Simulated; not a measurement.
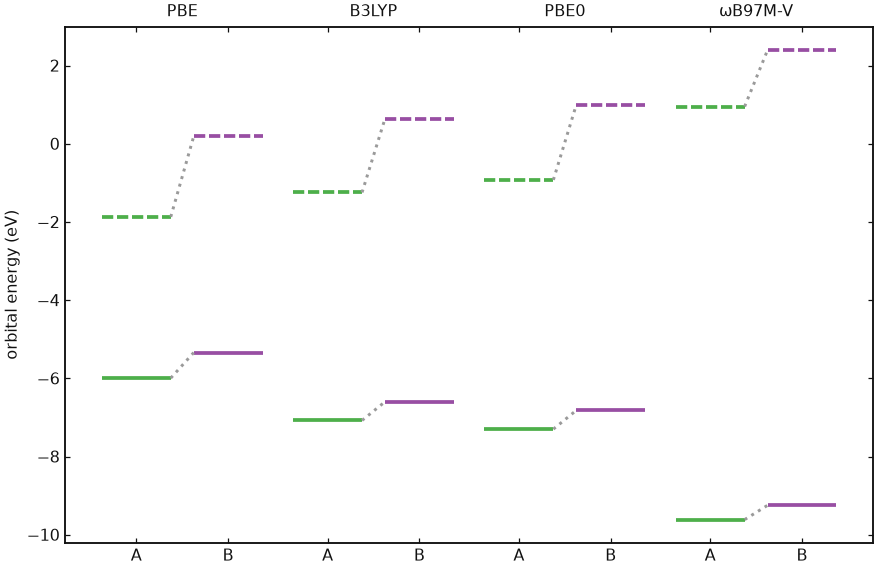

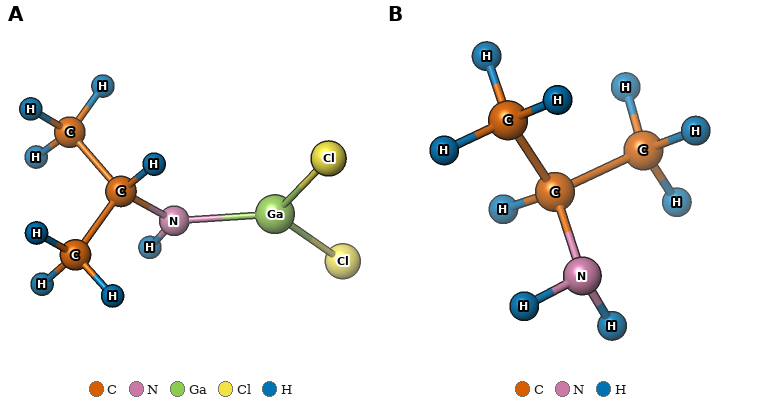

One change: A, C₃H₈Cl₂GaN (SMILES CC(C)[NH][Ga]([Cl])[Cl]), becomes B, C₃H₉N (SMILES CC(C)N). GaCl₂ (bound through Ga) on N is replaced by H. HOMO (solid) and LUMO (dashed) computed in def2-TZVPP at PBE0-D4/def2-TZVP geometries, both minima by their frequencies, gas phase. Empty levels above zero depend strongly on the basis.

What does the change do to HOMO and LUMO?

Answer. PBE: the HOMO rises by 0.65 eV, the LUMO rises by 2.06 eV, and the separation goes from 4.12 to 5.53 eV. B3LYP: the HOMO rises by 0.48 eV, the LUMO rises by 1.89 eV, and the separation goes from 5.83 to 7.24 eV. PBE0: the HOMO rises by 0.48 eV, the LUMO rises by 1.92 eV, and the separation goes from 6.37 to 7.82 eV. ωB97M-V: the HOMO rises by 0.37 eV, the LUMO rises by 1.45 eV, and the separation goes from 10.57 to 11.65 eV.

Do the functionals agree on the effect?

Answer. They agree on the direction for both levels; the HOMO shift lies between 0.37 and 0.65 eV and the LUMO shift between 1.45 and 2.06 eV, while the separations themselves differ by up to 6.4 eV between functionals.

Caveats: one conformer of each flexible molecule.
